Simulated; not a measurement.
# Electron bands of SbAs

Three layers of SbAs, a = 3.832 Å in the plane. The plot shows bands calculated with the PBE functional (a plane-wave cutoff of 420 eV and 6 × 6 × 1 k-points). Dots are the computed points. Zero is the top of the valence band.

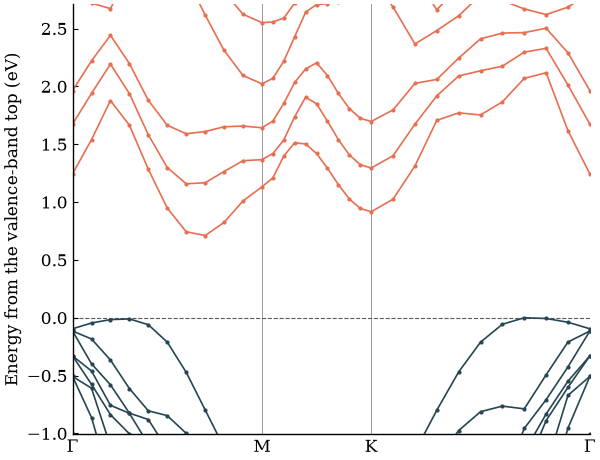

**Where on the path is the highest filled state?** Between Γ and K (about 30 % of the way from Γ). Another maximum, between Γ and M (about 30 % of the way from Γ), lies only 10 meV lower.

**Where does the lowest empty state lie?** Between M and Γ (about 30 % of the way from M).

**Is the gap on this path direct, and how large is it?** Indirect, 0.71 eV; the smallest vertical gap is 1.16 eV.

Spin–orbit coupling is left out.

The run (SCF and bands, PBE, SbAs, 6 atoms, k-mesh 6×6×1, cutoff 420 eV) took 35 s on 4 threads of Arm Neoverse N1, shared host.
